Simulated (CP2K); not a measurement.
# N2H4 (hydrazine) at PBE0/cc-pVTZ

What is the energy change on altering one bond length of N2H4 (hydrazine) at PBE0/cc-pVTZ? 

The results are computed with CP2K 2026.2.

1 further run of the same task is left out (set aside as unsound or not needed).

### Step 1. The system as given

The species is N2H4 (6 atoms), meant as a singlet with charge 0. SMILES: `NN`. The coordinates come from a PBE0-D4/def2-TZVP relaxation. This is one conformer, not always the lowest.

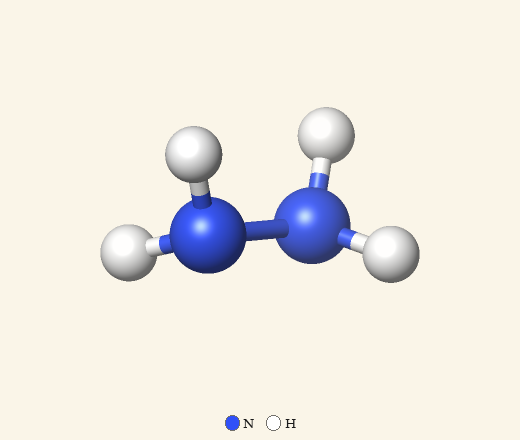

Viewed from a chosen angle; nitrogen blue, hydrogen white.

### Step 2. The energy at PBE0/cc-pVTZ

The input, calc.inp:

```
&GLOBAL
  PROJECT calc
  RUN_TYPE ENERGY
  PRINT_LEVEL MEDIUM
&END GLOBAL
&FORCE_EVAL
  METHOD QS
  &DFT
    BASIS_SET_FILE_NAME ./cc_pvtz.basis
    POTENTIAL_FILE_NAME POTENTIAL
    &QS
      METHOD GAPW
      EPS_DEFAULT 1.0E-10
    &END QS
    &MGRID
      CUTOFF 280
      REL_CUTOFF 50
      NGRIDS 4
    &END MGRID
    &POISSON
      PERIODIC NONE
      POISSON_SOLVER MULTIPOLE
    &END POISSON
    &SCF
      SCF_GUESS ATOMIC
      EPS_SCF 1.0E-07
      MAX_SCF 150
      ADDED_MOS 5
      &DIAGONALIZATION
        ALGORITHM STANDARD
      &END DIAGONALIZATION
      &MIXING
        METHOD DIRECT_P_MIXING
        ALPHA 0.4
      &END MIXING
    &END SCF
    &XC
      &XC_FUNCTIONAL
        &HYB_GGA_XC_PBEH
        &END HYB_GGA_XC_PBEH
      &END XC_FUNCTIONAL
      &HF
        FRACTION 0.25
        &SCREENING
          EPS_SCHWARZ 1.0E-10
        &END SCREENING
        &MEMORY
          MAX_MEMORY 1050
        &END MEMORY
      &END HF
    &END XC
    &PRINT
      &MOMENTS
        PERIODIC F
        REFERENCE COM
        MAX_MOMENT 1
      &END MOMENTS
      &MO ON
        ENERGIES T
        OCCUPATION_NUMBERS T
        NDIGITS 6
        &EACH
          QS_SCF 0
        &END EACH
        ADD_LAST NUMERIC
      &END MO
      &LOWDIN ON
      &END LOWDIN
      &HIRSHFELD OFF
      &END HIRSHFELD
    &END PRINT
  &END DFT
  &SUBSYS
    &CELL
      ABC 8.5 9.5 8.6
      PERIODIC NONE
    &END CELL
    &COORD
      N     -0.135100    -0.701700     0.195900
      N      0.447300     0.583800     0.089900
      H     -1.076200    -0.737600    -0.180500
      H      0.438700    -1.352200    -0.322700
      H      0.103900     1.104700    -0.709700
      H      0.221500     1.102900     0.927100
    &END COORD
    &TOPOLOGY
      &CENTER_COORDINATES
      &END CENTER_COORDINATES
    &END TOPOLOGY
    &KIND N
      BASIS_SET cc-pVTZ
      POTENTIAL ALL
      LEBEDEV_GRID 194
      RADIAL_GRID 100
    &END KIND
    &KIND H
      BASIS_SET cc-pVTZ
      POTENTIAL ALL
      LEBEDEV_GRID 194
      RADIAL_GRID 100
    &END KIND
  &END SUBSYS
&END FORCE_EVAL
```

Command:

```
$ OMP_NUM_THREADS=1 cp2k.psmp -i calc.inp > calc.out 2>&1
```

Log:

```text
CP2K| version string:                                       CP2K version 2026.2
[...]
 GLOBAL| Method name                                                        CP2K
[...]
 GLOBAL| Run type                                                         ENERGY
[...]
 DFT| Spin restricted Kohn-Sham (RKS) calculation                            RKS
 DFT| Multiplicity                                                             1
[...]
 DFT| Charge                                                                   0
[...]
 FUNCTIONAL| HYB_GGA_XC_PBEH:
[...]
 QS| Method:                                                                GAPW
[...]
 QS| Density cutoff [a.u.]:                                                140.0
[...]
 QS| Relative density cutoff [a.u.]:                                        25.0
[...]
                             - Atoms:                                          6
[...]
                             - Spherical basis functions:                    116
[...]
 Number of electrons:                                                         18
[...]
     1 P_Mix/Diag. 0.40E+00   11.1     1.08624814      -112.0748866319 -1.12E+02
[...]
    14 DIIS/Diag.  0.31E-07    1.1     0.00000003      -111.7821338127 -5.68E-14
  *** SCF run converged in    14 steps ***
[...]
  Overlap energy of the core charge distribution:               0.00000077628358
  Self energy of the core charge distribution:               -101.24104932184676
  Core Hamiltonian energy:                                    -12.51954965106338
  Hartree energy:                                              34.10668215905979
  Exchange-correlation energy:                                 -4.96222646260011
  Hartree-Fock Exchange energy:                                -3.65796313032532
[...]
                     Mulliken Population Analysis
 #  Atom  Element  Kind  Atomic population                           Net charge
       1     N        1          7.290562                             -0.290562
       2     N        1          7.290556                             -0.290556
       3     H        2          0.863037                              0.136963
       4     H        2          0.846189                              0.153811
       5     H        2          0.863666                              0.136334
       6     H        2          0.845990                              0.154010
 # Total charge                             18.000000                  0.000000
[...]
  Dipole moment [Debye]
    X= -0.1346903E+01 Y=  0.5068935E+00 Z= -0.1230866E+01  Total=      1.8937055
 ENERGY| Total FORCE_EVAL ( QS ) energy [hartree]           -111.782133812652148
[...]
```

Run time: 28 s. Hardware: 1 thread of Intel Xeon Platinum 8488C (Sapphire Rapids), shared host; peak memory 0.61 GiB.

### Step 3. The distorted shape at the same level

The input, molecule.xyz:

```xyz
6

N     -0.307240    -0.506550     0.351480
N      0.275160     0.778950     0.245480
H     -1.248340    -0.542450    -0.024920
H      0.438700    -1.352200    -0.322700
H     -0.068240     1.299850    -0.554120
H      0.049360     1.298050     1.082680
```

The input, gas.inp:

```
&GLOBAL
   PROJECT_NAME gas
   RUN_TYPE ENERGY
   PRINT_LEVEL MEDIUM
&END GLOBAL

&FORCE_EVAL
   METHOD QUICKSTEP
   &DFT
      BASIS_SET_FILE_NAME ./cc_pvtz.basis
      POTENTIAL_FILE_NAME POTENTIAL
      &QS
         METHOD GAPW
         EPS_DEFAULT 1.0E-10
      &END QS
      &MGRID
         CUTOFF 280
         REL_CUTOFF 50
         NGRIDS 4
      &END MGRID
      ! cluster boundary conditions
      &POISSON
         PERIODIC NONE
         POISSON_SOLVER MULTIPOLE
      &END POISSON
      ! self-consistent field
      &SCF
         SCF_GUESS ATOMIC
         EPS_SCF 1.0E-07
         MAX_SCF 100
         ADDED_MOS 3
         &DIAGONALIZATION
            ALGORITHM STANDARD
         &END DIAGONALIZATION
         &MIXING
            METHOD DIRECT_P_MIXING
            ALPHA 0.4
         &END MIXING
      &END SCF
      ! functional
      &XC
         &XC_FUNCTIONAL
            &HYB_GGA_XC_PBEH
            &END HYB_GGA_XC_PBEH
         &END XC_FUNCTIONAL
         &HF
            FRACTION 0.25
            &SCREENING
               EPS_SCHWARZ 1.0E-10
            &END SCREENING
            &MEMORY
               MAX_MEMORY 1050
            &END MEMORY
         &END HF
      &END XC
      ! extra output
      &PRINT
         &MOMENTS
            PERIODIC F
            REFERENCE COM
            MAX_MOMENT 1
         &END MOMENTS
         &MO ON
            ENERGIES T
            OCCUPATION_NUMBERS T
            NDIGITS 6
            &EACH
               QS_SCF 0
            &END EACH
            ADD_LAST NUMERIC
         &END MO
         &LOWDIN ON
         &END LOWDIN
         &HIRSHFELD OFF
         &END HIRSHFELD
         &MO_MOLDEN ON
            NDIGITS 8
         &END MO_MOLDEN
      &END PRINT
   &END DFT
   &SUBSYS
      &CELL
         ABC 8.7 9.7 8.6
         PERIODIC NONE
      &END CELL
      &TOPOLOGY
         COORD_FILE_NAME molecule.xyz
         COORD_FILE_FORMAT XYZ
         &CENTER_COORDINATES
         &END CENTER_COORDINATES
      &END TOPOLOGY
      &KIND N
         BASIS_SET cc-pVTZ
         POTENTIAL ALL
         LEBEDEV_GRID 194
         RADIAL_GRID 100
      &END KIND
      &KIND H
         BASIS_SET cc-pVTZ
         POTENTIAL ALL
         LEBEDEV_GRID 194
         RADIAL_GRID 100
      &END KIND
   &END SUBSYS
&END FORCE_EVAL
```

Command:

```
$ OMP_NUM_THREADS=1 cp2k.psmp -i gas.inp > gas.out 2>&1
```

Log:

```text
CP2K| version string:                                       CP2K version 2026.2
[...]
 GLOBAL| Method name                                                        CP2K
[...]
 GLOBAL| Run type                                                         ENERGY
[...]
 DFT| Spin restricted Kohn-Sham (RKS) calculation                            RKS
 DFT| Multiplicity                                                             1
[...]
 DFT| Charge                                                                   0
[...]
 FUNCTIONAL| HYB_GGA_XC_PBEH:
[...]
 QS| Method:                                                                GAPW
[...]
 QS| Density cutoff [a.u.]:                                                140.0
[...]
 QS| Relative density cutoff [a.u.]:                                        25.0
[...]
                             - Atoms:                                          6
[...]
                             - Spherical basis functions:                    116
[...]
 Number of electrons:                                                         18
[...]
     1 P_Mix/Diag. 0.40E+00   11.7     1.05943737      -111.9426878461 -1.12E+02
[...]
    15 DIIS/Diag.  0.27E-07    1.1     0.00000002      -111.7405255953  1.14E-13
  *** SCF run converged in    15 steps ***
[...]
  Overlap energy of the core charge distribution:               0.00000057163778
  Self energy of the core charge distribution:               -101.24104932184676
  Core Hamiltonian energy:                                    -12.80703312740699
  Hartree energy:                                              34.39291905124949
  Exchange-correlation energy:                                 -4.89694989149191
  Hartree-Fock Exchange energy:                                -3.62846592792416
[...]
                     Mulliken Population Analysis
 #  Atom  Element  Kind  Atomic population                           Net charge
       1     N        1          7.315349                             -0.315349
       2     N        1          7.269002                             -0.269002
       3     H        2          0.853564                              0.146436
       4     H        2          0.853362                              0.146638
       5     H        2          0.863655                              0.136345
       6     H        2          0.845068                              0.154932
 # Total charge                             18.000000                 -0.000000
[...]
  Dipole moment [Debye]
    X= -0.1339288E+01 Y=  0.6727837E+00 Z= -0.1186012E+01  Total=      1.9112709
 ENERGY| Total FORCE_EVAL ( QS ) energy [hartree]           -111.740525595287792
[...]
```

Wall time 29 s (1 thread of Intel Xeon Platinum 8488C (Sapphire Rapids), shared host); peak memory 0.62 GiB.

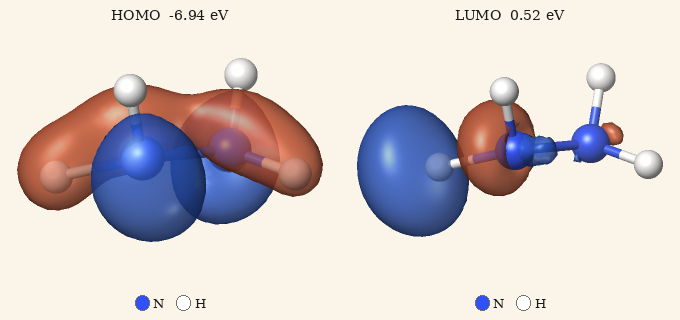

Frontier orbitals of this run, surfaces at ±0.2 Å^-3/2.

### Step 4. Outcome

At PBE0/cc-pVTZ:

| quantity | value |
| --- | --- |
| first shape: total energy | -111.78213 Eh |
| first shape: dipole moment | 1.89 D |
| first shape: HOMO energy | -7.02 eV |
| first shape: LUMO energy | 1.26 eV |
| first shape: HOMO–LUMO gap | 8.28 eV |
| distorted shape: total energy | -111.74053 Eh |
| distorted shape: dipole moment | 1.91 D |
| distorted shape: HOMO energy | -6.94 eV |
| distorted shape: LUMO energy | 0.52 eV |
| distorted shape: HOMO–LUMO gap | 7.46 eV |
| energy change with the N1–H4 bond stretched from 1.011 to 1.314 Å | 1.132 eV |

What this shows: With the N1–H4 bond stretched from 1.011 to 1.314 Å the energy rises by 1.13 eV (109 kJ/mol).
